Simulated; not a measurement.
# Relaxation around a Cu interstitial in Cu₂O

A Cu interstitial in Cu₂O, a crystal with space group Pn3̄m: charge state +1, in a supercell of 97 atoms. The atoms were relaxed with PBEsol.

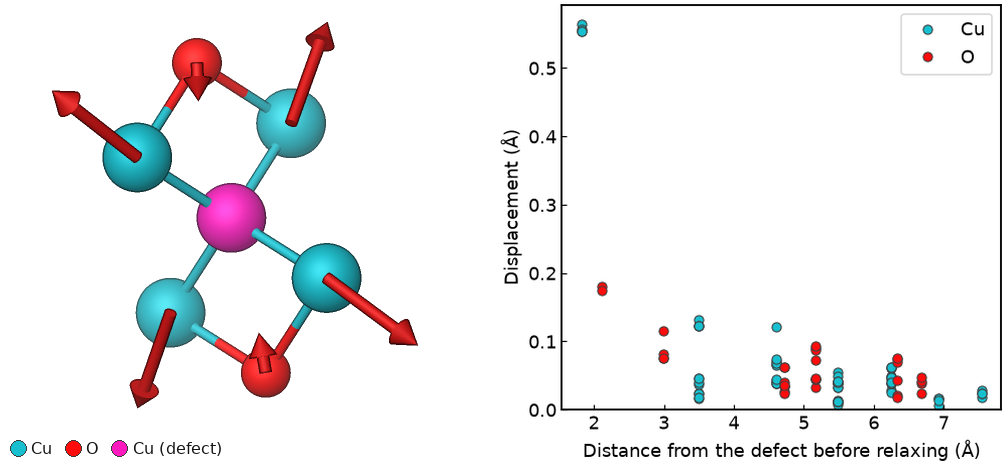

Left: the surroundings of the defect before relaxing, with arrows 3 times as long as the displacements. Right: how far each other atom moves.

The nearest neighbours of the Cu atom are four Cu. Their distance from it grows from 1.83 to 2.38 Å on average. Two O from farther out come as near as that, 1.94 Å away. The largest displacement of another atom is 0.56 Å; beyond 6.0 Å, half the shortest distance between a defect and its periodic image, no atom moves by more than 0.08 Å.

Run time: 12 s on 1 × NVIDIA GB200 (shared by up to 2 runs) with 32 threads of Arm Neoverse V2, shared host (relaxation of atoms, PBEsol, Cu65O32, 97 atoms, charge +1, k-mesh 1×1×1, cutoff 420 eV).
